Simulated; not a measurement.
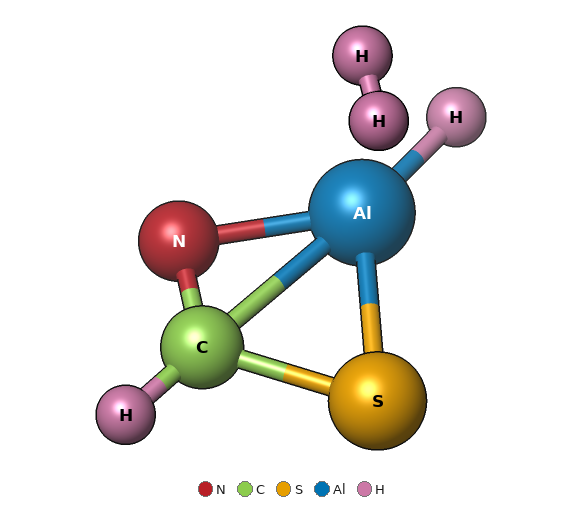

The geometry was computed by an optimisation with PBE0-D4/def2-TZVP. No frequency run is at hand to confirm it as a minimum. Properties computed with RKS PBE0-D4/def2-TZVPP.

Q: What is the HOMO–LUMO gap?

A: 5.72 eV.

Q: Estimate the HOMO energy (Kohn–Sham orbital).

A: −6.92 eV.

Q: Estimate the dispersion correction.

A: −15.3 kJ/mol.

The PBE0-D4/def2-TZVPP run behind this (8 atoms in its input) took 3.2 s of wall time on 2 threads of Arm Neoverse V2. The host was shared, and the program was a development build.
